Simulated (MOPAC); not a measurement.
**Frequency calculation of CH5ClO3Si (part 1 of 3)**

CH5ClO3Si, SMILES CO[Si](O)(O)Cl, computed with PM7, closed shell, dispersion built in (MOPAC 23.2.5).

The geometry was optimised with PM7.

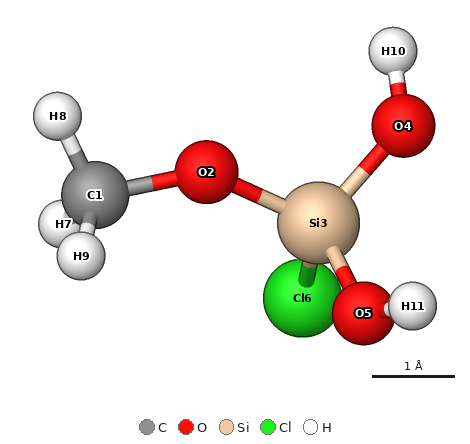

*The structure (ball-and-stick view, seen at a tilt; atoms are numbered from 1 in the order of the input).*

Bond lengths as drawn: Cl–Si 2.02 Å, C–H 1.10 Å, C–O 1.39 Å, H–O 0.96 Å and O–Si 1.56 to 1.58 Å.

## Input file (calc.mop)
```
LET FORCE THERMO(298,598,100) PM7 AUX(PRECISION=9) THREADS=1
CH5ClO3Si

C -0.573349 1 1.351868 1 1.211986 1
O 0.022809 1 0.194105 1 0.715342 1
Si 0.356818 1 -0.561675 1 -0.612838 1
O 1.359067 1 -1.721916 1 -0.234769 1
O -0.887368 1 -1.187436 1 -1.342533 1
Cl 1.158933 1 0.721696 1 -1.948606 1
H -0.136947 1 2.248806 1 0.745442 1
H -0.350739 1 1.336451 1 2.293136 1
H -1.661520 1 1.316120 1 1.046656 1
H 2.065983 1 -1.731339 1 0.416611 1
H -1.259347 1 -2.071010 1 -1.263469 1
```

Hardware: 1 thread of Arm Neoverse N1, 90 GiB of memory available, shared host.

Launch command:
```bash
mopac calc.mop
```

## Output
```
MOPAC v23.2.5
PM7 CALCULATION RESULTS

 *  PM7        - The PM7 Hamiltonian to be used
 *  LET        - OVERRIDE SOME SAFETY CHECKS
 *  FORCE      - FORCE CALCULATION SPECIFIED
 *  THREADS=1  - MULTI-THREADING NOT USED
 *  AUX        - OUTPUT AUXILIARY INFORMATION
 *  THERMO     - THERMODYNAMIC QUANTITIES TO BE CALCULATED
LET FORCE THERMO(298,598,100) PM7 AUX(PRECISION=9) THREADS=1
 CH5ClO3Si

   ATOM   CHEMICAL          X               Y               Z
  NUMBER   SYMBOL      (ANGSTROMS)     (ANGSTROMS)     (ANGSTROMS)

     1       C         -0.57334900  *   1.35186800  *   1.21198600  *
     2       O          0.02280900  *   0.19410500  *   0.71534200  *
     3      Si          0.35681800  *  -0.56167500  *  -0.61283800  *
     4       O          1.35906700  *  -1.72191600  *  -0.23476900  *
     5       O         -0.88736800  *  -1.18743600  *  -1.34253300  *
     6      Cl          1.15893300  *   0.72169600  *  -1.94860600  *
     7       H         -0.13694700  *   2.24880600  *   0.74544200  *
     8       H         -0.35073900  *   1.33645100  *   2.29313600  *
     9       H         -1.66152000  *   1.31612000  *   1.04665600  *
    10       H          2.06598300  *  -1.73133900  *   0.41661100  *
    11       H         -1.25934700  *  -2.07101000  *  -1.26346900  *

          CARTESIAN COORDINATES

    NO.       ATOM           X           Y           Z

     1         C         -0.5733      1.3519      1.2120
     2         O          0.0228      0.1941      0.7153
     3        Si          0.3568     -0.5617     -0.6128
     4         O          1.3591     -1.7219     -0.2348
     5         O         -0.8874     -1.1874     -1.3425
     6        Cl          1.1589      0.7217     -1.9486
     7         H         -0.1369      2.2488      0.7454
     8         H         -0.3507      1.3365      2.2931
     9         H         -1.6615      1.3161      1.0467
    10         H          2.0660     -1.7313      0.4166
    11         H         -1.2593     -2.0710     -1.2635

           Empirical Formula: C H5 O3 Si Cl  =    11 atoms

      MOLECULAR POINT GROUP   :   C1

      RHF CALCULATION, NO. OF DOUBLY OCCUPIED LEVELS = 19

          HEAT OF FORMATION =    -253.880096 KCALS/MOLE

          CARTESIAN COORDINATE DERIVATIVES

   NUMBER  ATOM         X            Y            Z

     1       C      0.001319    -0.002259     0.000737
     2       O      0.005644     0.006935    -0.017757
     3      Si     -0.021760     0.002645    -0.005689
     4       O      0.005975     0.011974    -0.024586
     5       O     -0.003720    -0.021681     0.014768
     6      Cl      0.002073     0.009750     0.002045
     7       H      0.005070     0.008017    -0.004643
     8       H     -0.000542     0.001784     0.001481
     9       H      0.004871    -0.006928     0.005612
    10       H      0.002116    -0.014270     0.010778
    11       H     -0.001045     0.004030     0.017252

 DIPOLE           X         Y         Z       TOTAL
 POINT-CHG.    -1.820    -1.765    -0.169     2.541
 HYBRID         0.587    -0.713    -0.607     1.105
 SUM           -1.233    -2.478    -0.776     2.874

          GRADIENT NORM =   0.05800

          MOLECULAR WEIGHT =  128.59

          ROTATIONAL CONSTANTS IN CM(-1)

          A =    0.08739693   B =    0.06865442   C =    0.05351929

           PRINCIPAL MOMENTS OF INERTIA IN UNITS OF 10**(-40)*GRAM-CM**2

          A =      320.2945   B =      407.7342   C =      523.0405

          ORIENTATION OF MOLECULE IN FORCE CALCULATION

    NO.       ATOM         X         Y         Z

     1          C      -2.3022   -1.0928   -0.2408
     2          O      -0.9085   -1.0928   -0.2408
     3         Si       0.3355   -0.1445   -0.2408
     4          O       1.5933   -1.0463    0.0729
     5          O       0.5831    0.6131   -1.5961
     6         Cl       0.0885    1.3100    1.1369
     7          H      -2.6944   -0.4861    0.5903
     8          H      -2.5795   -2.1527   -0.1046
     9          H      -2.6791   -0.7217   -1.2067
    10          H       1.6714   -1.8045    0.6586
    11          H       1.1298    0.3584   -2.3455

    FIRST DERIVATIVES WILL BE USED IN THE CALCULATION OF SECOND DERIVATIVES

          ESTIMATED TIME TO COMPLETE CALCULATION =        0.77 SECONDS

    FOR POINT-GROUP C1   THERE ARE   1 UNIQUE SYMMETRY FUNCTIONS.

 STEP:   1 TIME =     0.02 SECS, INTEGRAL =      0.02 TIME LEFT: 172799.97
 STEP:   2 TIME =     0.02 SECS, INTEGRAL =      0.03 TIME LEFT: 172799.96
 STEP:   3 TIME =     0.02 SECS, INTEGRAL =      0.05 TIME LEFT: 172799.94
 STEP:   4 TIME =     0.02 SECS, INTEGRAL =      0.07 TIME LEFT: 172799.92
 STEP:   5 TIME =     0.02 SECS, INTEGRAL =      0.08 TIME LEFT: 172799.91
 STEP:   6 TIME =     0.02 SECS, INTEGRAL =      0.10 TIME LEFT: 172799.89
 STEP:   7 TIME =     0.02 SECS, INTEGRAL =      0.12 TIME LEFT: 172799.87
 STEP:   8 TIME =     0.02 SECS, INTEGRAL =      0.13 TIME LEFT: 172799.86
 STEP:   9 TIME =     0.02 SECS, INTEGRAL =      0.15 TIME LEFT: 172799.84
 STEP:  10 TIME =     0.02 SECS, INTEGRAL =      0.16 TIME LEFT: 172799.82
 STEP:  11 TIME =     0.02 SECS, INTEGRAL =      0.18 TIME LEFT: 172799.80
 STEP:  12 TIME =     0.02 SECS, INTEGRAL =      0.20 TIME LEFT: 172799.79
 STEP:  13 TIME =     0.02 SECS, INTEGRAL =      0.21 TIME LEFT: 172799.77
 STEP:  14 TIME =     0.02 SECS, INTEGRAL =      0.23 TIME LEFT: 172799.76
 STEP:  15 TIME =     0.02 SECS, INTEGRAL =      0.25 TIME LEFT: 172799.74
 STEP:  16 TIME =     0.02 SECS, INTEGRAL =      0.27 TIME LEFT: 172799.72
 STEP:  17 TIME =     0.01 SECS, INTEGRAL =      0.28 TIME LEFT: 172799.71
 STEP:  18 TIME =     0.02 SECS, INTEGRAL =      0.29 TIME LEFT: 172799.70
 STEP:  19 TIME =     0.02 SECS, INTEGRAL =      0.31 TIME LEFT: 172799.68
 STEP:  20 TIME =     0.02 SECS, INTEGRAL =      0.32 TIME LEFT: 172799.66
 STEP:  21 TIME =     0.02 SECS, INTEGRAL =      0.34 TIME LEFT: 172799.65
 STEP:  22 TIME =     0.01 SECS, INTEGRAL =      0.35 TIME LEFT: 172799.64
 STEP:  23 TIME =     0.02 SECS, INTEGRAL =      0.37 TIME LEFT: 172799.62
 STEP:  24 TIME =     0.02 SECS, INTEGRAL =      0.38 TIME LEFT: 172799.61
 STEP:  25 TIME =     0.02 SECS, INTEGRAL =      0.40 TIME LEFT: 172799.59
 STEP:  26 TIME =     0.01 SECS, INTEGRAL =      0.41 TIME LEFT: 172799.58
 STEP:  27 TIME =     0.02 SECS, INTEGRAL =      0.43 TIME LEFT: 172799.56
 STEP:  28 TIME =     0.02 SECS, INTEGRAL =      0.44 TIME LEFT: 172799.55
 STEP:  29 TIME =     0.02 SECS, INTEGRAL =      0.46 TIME LEFT: 172799.53
 STEP:  30 TIME =     0.02 SECS, INTEGRAL =      0.48 TIME LEFT: 172799.51
 STEP:  31 TIME =     0.02 SECS, INTEGRAL =      0.49 TIME LEFT: 172799.50
 STEP:  32 TIME =     0.02 SECS, INTEGRAL =      0.51 TIME LEFT: 172799.48
 STEP:  33 TIME =     0.02 SECS, INTEGRAL =      0.52 TIME LEFT: 172799.46

(To convert to Hartree/Bohr^2, multiply by (10^(-21) x N x a0^2)/(4.184 x 627.51) =  0.0642)

           FORCE MATRIX IN MILLIDYNES/ANGSTROM

                  C  1       O  2      Si  3       O  4       O  5      Cl  6
 ------------------------------------------------------------------------------
     C    1  11.189009
     O    2   4.370355   9.717398
    Si    3   0.820853   3.578441  10.955099
     O    4   0.073071   0.563291   3.635478   7.136708
     O    5   0.108322   0.413819   3.717527   0.535570   7.094917
    Cl    6   0.082994   0.428154   2.418206   0.348243   0.400432   3.176071
     H    7   3.346431   0.686152   0.132600   0.016677   0.011000   0.011696
     H    8   3.323236   0.716580   0.135575   0.019815   0.017395   0.010353
     H    9   3.346005   0.697203   0.122140   0.020374   0.017779   0.006396
     H   10   0.021916   0.107348   0.938720   3.600066   0.053957   0.073493
     H   11   0.030515   0.098758   0.976767   0.103755   3.580177   0.054274

                  H  7       H  8       H  9       H 10       H 11
 ------------------------------------------------------------------
     H    7   4.095282
     H    8   0.452988   4.116195
     H    9   0.454281   0.453483   4.103106
     H   10   0.003711   0.006366   0.004615   4.248280
     H   11   0.002184   0.005146   0.004456   0.016781   4.243429

          HEAT OF FORMATION =    -253.880096 KCALS/MOLE

          ZERO POINT ENERGY      39.339 KCAL/MOL

           NORMAL COORDINATE ANALYSIS (Total motion = 1 Angstrom)

   Root No.       1         2         3         4         5         6         7         8

                 1 A       2 A       3 A       4 A       5 A       6 A       7 A       8 A

                  41.8      72.3      87.7     137.9     191.2     207.8     252.1     296.2

           1    0.0026    0.0016    0.0188   -0.0172   -0.0014    0.0061   -0.0153   -0.0480
           2    0.0130    0.0194    0.1214    0.0004    0.0137   -0.0068    0.0019   -0.0009
           3    0.0240    0.1091   -0.0044    0.0021    0.0005    0.0064   -0.0011   -0.0086
           4    0.0035    0.0012    0.0280   -0.0200    0.0037    0.0088   -0.0114   -0.0482
           5   -0.0069    0.0136   -0.0613    0.0528   -0.0522   -0.0252   -0.0384    0.0403
           6   -0.0117   -0.0717    0.0320    0.0041   -0.1360   -0.0012   -0.0501   -0.0326
           7    0.0029    0.0102    0.0158   -0.0020   -0.0252   -0.0052   -0.0136   -0.0027
           8   -0.0021    0.0009   -0.0141    0.0043    0.0045   -0.0040   -0.0367   -0.0343
           9   -0.0012   -0.0171    0.0011   -0.0110   -0.0132    0.0044    0.0232    0.0416
          10    0.0017   -0.0030    0.0421    0.0224   -0.0028   -0.0088    0.0130    0.0808
          11   -0.0003   -0.0113    0.0209    0.0372    0.0984   -0.0089   -0.0139    0.0623
          12    0.0084    0.0026   -0.0119   -0.0104    0.1522    0.0132   -0.0264   -0.0295
          13    0.0095    0.0644   -0.0384   -0.0075   -0.0798   -0.0220   -0.0201    0.0183
          14   -0.0044    0.0158   -0.0154   -0.0708   -0.0246    0.0109    0.0342   -0.0352
          15   -0.0011    0.0022   -0.0095   -0.0543   -0.0362    0.0090    0.0625    0.0411
          16   -0.0099   -0.0382   -0.0358   -0.0022    0.0623    0.0059    0.0179   -0.0020
          17    0.0015   -0.0169   -0.0194   -0.0193   -0.0188    0.0162    0.0243    0.0051
          18   -0.0079   -0.0061   -0.0024    0.0269    0.0187   -0.0129   -0.0234   -0.0112
          19    0.0466    0.0926    0.0647   -0.0328    0.0863    0.0156    0.0224   -0.0501
          20   -0.2170    0.1071    0.1955   -0.0235    0.0522   -0.0037    0.0179   -0.0045
          21    0.2131    0.0875   -0.0371    0.0124    0.0129    0.0085    0.0044   -0.0073
          22   -0.0054    0.0115   -0.1097    0.0176   -0.0344   -0.0028   -0.0407   -0.0230
          23   -0.0222    0.0350    0.1593   -0.0110    0.0294   -0.0044    0.0104   -0.0063
          24   -0.2650    0.2498    0.0296   -0.0163    0.0557    0.0075    0.0128   -0.0047
          25   -0.0354   -0.1003    0.0832   -0.0265   -0.0650    0.0050   -0.0300   -0.0588
          26    0.2901   -0.0784    0.1253    0.0061   -0.0012   -0.0039    0.0059   -0.0065
          27    0.1458    0.1106   -0.0277    0.0075    0.0190    0.0079    0.0057   -0.0072
          28   -0.0033   -0.0205    0.0598    0.1013   -0.0648   -0.1285    0.1706    0.1325
          29   -0.0034   -0.0149    0.0100    0.1652   -0.0180   -0.2521    0.2401   -0.1402
          30    0.0052   -0.0002   -0.0257    0.1434    0.0059   -0.2835    0.2793   -0.3064
          31   -0.0009    0.0625   -0.0067    0.3614   -0.1415    0.3237    0.1038   -0.0886
          32   -0.0146    0.0027    0.0250    0.1156   -0.0323    0.2551    0.1596   -0.1258
          33   -0.0053    0.0045    0.0005    0.1522   -0.0740    0.1816    0.1107   -0.0054

   Root No.       9        10        11        12        13        14        15        16

                 9 A      10 A      11 A      12 A      13 A      14 A      15 A      16 A

                 300.2     311.1     541.0     676.4     754.4     779.8     959.7    1006.8

           1   -0.0546    0.0075   -0.0686   -0.0749   -0.0345   -0.0614    0.0147   -0.0100
           2   -0.0040    0.0027   -0.0162   -0.0141   -0.0052   -0.0130    0.0051    0.0028
           3    0.0128    0.0000   -0.0019    0.0009   -0.0011    0.0003    0.0020   -0.0060
           4   -0.0489   -0.0071   -0.0440   -0.0339   -0.0112   -0.0222    0.0037    0.0028
           5   -0.0077    0.1323   -0.0387   -0.0451   -0.0206   -0.0408    0.0026   -0.0063
           6    0.1157   -0.0026    0.0104   -0.0044   -0.0025    0.0007    0.0004    0.0048
           7   -0.0307    0.0759    0.0318    0.0229    0.0082    0.0781   -0.0586   -0.0087
           8   -0.0274   -0.0332   -0.0849    0.0459    0.0552    0.0179    0.0197    0.0474
           9   -0.0629   -0.0009   -0.1014    0.0391   -0.0215    0.0152    0.0279   -0.0597
          10    0.0193    0.0370    0.0742    0.0718    0.0428   -0.0822    0.0415    0.0223
          11    0.0947   -0.0585   -0.0320   -0.0388   -0.0056    0.0233   -0.0564   -0.0486
          12    0.0711    0.0711    0.0274    0.0082   -0.0144    0.0014    0.0283    0.0333
          13    0.0778   -0.1161    0.0183   -0.0096    0.0084    0.0086    0.0306   -0.0281
          14    0.1013    0.0354    0.0279    0.0529   -0.0723   -0.0092    0.0035   -0.0125
          15    0.0290    0.0117   -0.0441   -0.0611    0.0687   -0.0140   -0.0589    0.0648
          16    0.0235   -0.0214   -0.0156    0.0013    0.0011   -0.0006    0.0000   -0.0002
          17   -0.0679   -0.0269    0.0910   -0.0102   -0.0058   -0.0022   -0.0025    0.0005
          18   -0.0525   -0.0366    0.0872   -0.0101   -0.0054   -0.0013   -0.0015    0.0004
          19   -0.0892   -0.0295   -0.0413   -0.0691   -0.0337   -0.0538   -0.0021    0.0038
          20   -0.0118   -0.0225   -0.0055   -0.0144   -0.0093   -0.0127   -0.0024   -0.0095
          21    0.0034    0.0023    0.0026   -0.0028   -0.0015   -0.0028    0.0001    0.0097
          22   -0.0656    0.0909   -0.0815   -0.0778   -0.0320   -0.0691    0.0206    0.0090
          23   -0.0043   -0.0191   -0.0106   -0.0112   -0.0048   -0.0080    0.0004   -0.0013
          24   -0.0147   -0.0024    0.0001   -0.0004   -0.0014    0.0002   -0.0025    0.0105
          25   -0.0027   -0.0180   -0.0600   -0.0645   -0.0382   -0.0549    0.0191   -0.0478
          26    0.0109   -0.0160   -0.0052   -0.0150   -0.0104   -0.0121   -0.0015   -0.0107
          27    0.0001    0.0020    0.0022    0.0003    0.0016    0.0033   -0.0045    0.0085
          28    0.0161   -0.0041   -0.0316   -0.1428   -0.2521    0.3133    0.3244    0.3706
          29    0.0660   -0.0528   -0.0702   -0.0227    0.0065    0.0283   -0.0422   -0.0346
          30    0.0345    0.0820    0.0118    0.0965    0.0894   -0.1166   -0.0704   -0.1010
          31    0.0543   -0.1226   -0.0751    0.1114   -0.1366   -0.0384   -0.1091    0.0816
          32    0.1483    0.2172    0.1293   -0.1953    0.3082    0.1646    0.3213   -0.2462
          33   -0.0020   -0.0449   -0.1390    0.0698   -0.1067   -0.0768   -0.1896    0.1586

   Root No.      17        18        19        20        21        22        23        24

                17 A      18 A      19 A      20 A      21 A      22 A      23 A      24 A

                1103.7    1107.8    1238.6    1289.0    1290.7    1401.3    2638.2    2641.3
```

Time and hardware: the MOPAC run behind this (11 atoms in its input) needed 0.57 s of wall time on one thread of Arm Neoverse N1. The machine was shared, so the time is rough.
